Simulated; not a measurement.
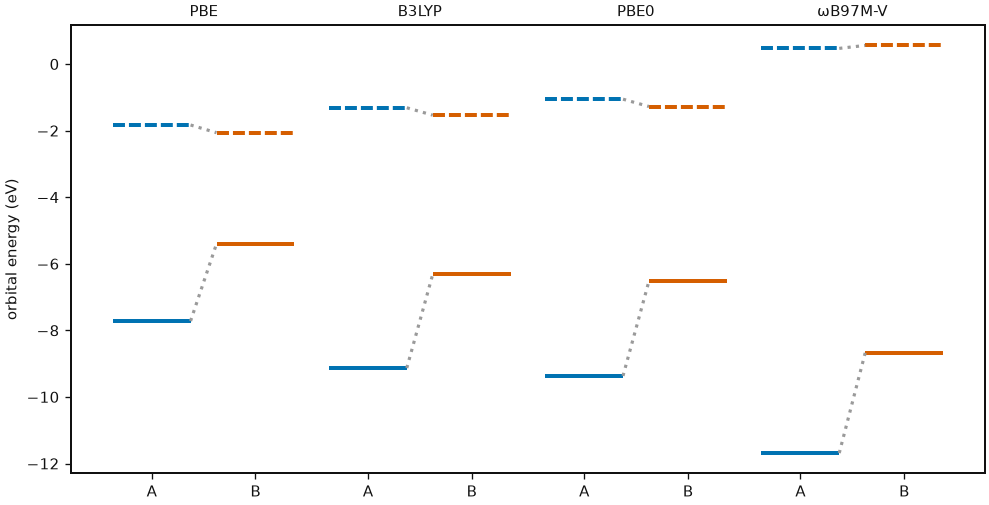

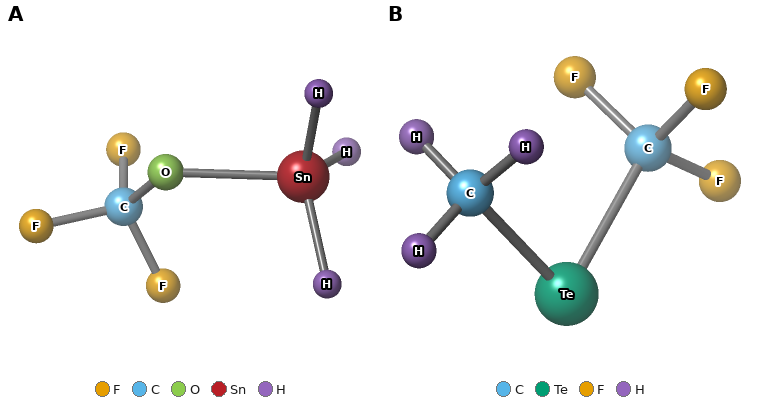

One change: A, CH₃F₃OSn (SMILES FC(F)(F)[O][SnH3]), becomes B, C₂H₃F₃Te (SMILES C[Te]C(F)(F)F). SnH₃O (bound through O) on C is replaced by CH₃Te (bound through Te). HOMO (solid) and LUMO (dashed) computed in def2-TZVPP at PBE0-D4/def2-TZVP geometries, both minima by their frequencies, gas phase. Empty levels above zero depend strongly on the basis.

Question: What does the change do to HOMO and LUMO?

Answer: PBE: the HOMO rises by 2.32 eV, the LUMO falls by 0.23 eV, and the separation goes from 5.89 to 3.34 eV. B3LYP: the HOMO rises by 2.82 eV, the LUMO falls by 0.22 eV, and the separation goes from 7.82 to 4.78 eV. PBE0: the HOMO rises by 2.85 eV, the LUMO falls by 0.22 eV, and the separation goes from 8.31 to 5.24 eV. ωB97M-V: the HOMO rises by 3.01 eV, the LUMO rises by 0.09 eV, and the separation goes from 12.16 to 9.24 eV.

Question: Do the functionals agree on the effect?

Answer: Not on every direction; the HOMO shift lies between 2.32 and 3.01 eV and the LUMO shift between −0.23 and 0.09 eV, while the separations themselves differ by up to 6.3 eV between functionals.

Note: core potentials past krypton; spin-orbit coupling is left out, and with Sn and Te it can shift these values.
